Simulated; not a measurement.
Single-point calculation, with input and output: C₃H₄S

C₃H₄S, SMILES C#CSC, set up with UKS CCSD(T)/6-31++G**.

The geometry comes from this level: PBE0-D4/def2-TZVP.

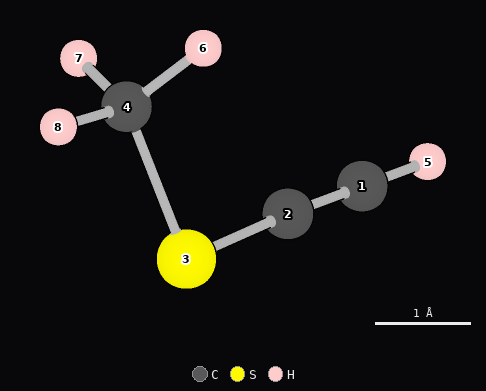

Figure 1. The input geometry (ball-and-stick view, seen at a tilt; atoms are numbered from 1 in the order of the input). Bond lengths as drawn: C–C 1.21 Å, C–H 1.06 to 1.09 Å and C–S 1.67 to 1.81 Å.

## What the run reported

| quantity | value |
| --- | --- |
| outcome | refused by the program |
| hardware | 2 threads of Arm Neoverse V1, 23 GiB of memory available, shared host |

A setting was made wrong on purpose: method. The program refused the input: “YAML parse error: error: line 15 column 19: hamiltonian.xc: no functional is named "CCSD(T)" …”

## The input
```yaml
crystal:
  periodic: [false, false, false]
  atoms:
    - {symbol: C, position_ang: [2.090464, -0.366902, 0.842445]}
    - {symbol: C, position_ang: [0.934229, -0.636050, 0.632167]}
    - {symbol: S, position_ang: [-0.661626, -1.072543, 0.378239]}
    - {symbol: C, position_ang: [-1.243855, 0.336983, -0.590793]}
    - {symbol: H, position_ang: [3.110792, -0.128155, 1.027344]}
    - {symbol: H, position_ang: [-1.157020, 1.256949, -0.015043]}
    - {symbol: H, position_ang: [-0.686657, 0.414583, -1.522927]}
    - {symbol: H, position_ang: [-2.294127, 0.138134, -0.807333]}
basis:
  gaussian: {orbitals: "6-31++G**"}
magnetization: {spin_polarized: true, initial_magnetization: 0}
hamiltonian: {xc: {name: CCSD(T)}}
```

Command:
```bash
dft run in.yaml --threads 2 --pin off --events-out ev --progress --plain --max-ram 4352MiB
```

## The program's output
```
Error: YAML parse error: error: line 15 column 19: hamiltonian.xc: no functional is named "CCSD(T)"; the names, which are not case-sensitive, are SVWN5, SPW92, PBE, PBE0, PBEsol, revPBE, revPBE0, RPBE, rPW86-PBE, HSE06, wPBEh, LC-wPBE, HISS, HF, BLYP, B3LYP, B3LYP5, BHLYP, CAM-B3LYP, r2SCAN, r2SCANh, r2SCAN0, r2SCAN50, B97, wB97, wB97X, wB97X-V, B97M-V, wB97M-V, B2PLYP, B2GP-PLYP, PBE0-DH, PBE-QIDH
  --> <input>:15:19
   |
13 |   gaussian: {orbitals: "6-31++G**"}
14 | magnetization: {spin_polarized: true, initial_magnetization: 0}
15 | hamiltonian: {xc: {name: CCSD(T)}}
   |                   ^ hamiltonian.xc: no functional is named "CCSD(T)"; the names, which are not case-sensitive, are SVWN5, SPW92, PBE, PBE0, PBEsol, revPBE, revPBE0, RPBE, rPW86-PBE, HSE06, wPBEh, LC-wPBE, HISS, HF, BLYP, B3LYP, B3LYP5, BHLYP, CAM-B3LYP, r2SCAN, r2SCANh, r2SCAN0, r2SCAN50, B97, wB97, wB97X, wB97X-V, B97M-V, wB97M-V, B2PLYP, B2GP-PLYP, PBE0-DH, PBE-QIDH
```

The run behind this (8 atoms in its input) lasted 0.05 s of wall time on 2 threads of Arm Neoverse V1. The machine was shared with other jobs. The program was a development build.
